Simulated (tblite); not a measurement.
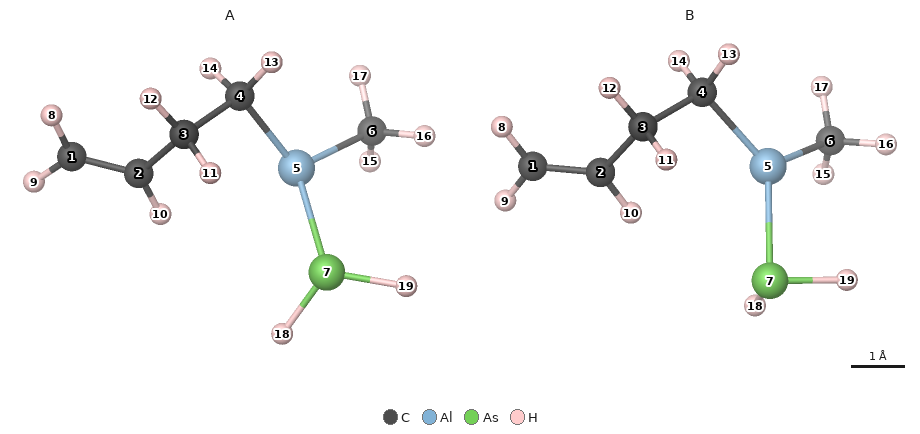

Two geometries of C5H12AlAs, drawn at one scale. One is the start of a relaxation, the other its converged end. Style: ball-and-stick. Shown at a tilt.

All numbers below come from GFN2-xTB geometry optimisation, gas phase in tblite. 

Q: Which one is relaxed?

A: Structure B is the relaxed one. The atom that moves furthest after the best rigid fit is H18 (0.97 Å). Largest moves by element: H 0.97 Å, Al 0.43 Å, As 0.37 Å, C 0.19 Å. Some distances before and after: As7–H18 1.552 → 1.518 Å, Al5–As7 2.458 → 2.424 Å, As7–H19 1.544 → 1.512 Å, C1–H8 1.109 → 1.078 Å. Bond angles that change, for instance: Al5–As7–H19 113.1° → 84.6°, H18–As7–H19 115.2° → 88.3°, Al5–As7–H18 107.2° → 82.9°. The energy falls by 31.0 kcal/mol in 116 geometry steps. Cost: 1.8 s on 1 thread of Arm Neoverse N1, with other jobs on the host.
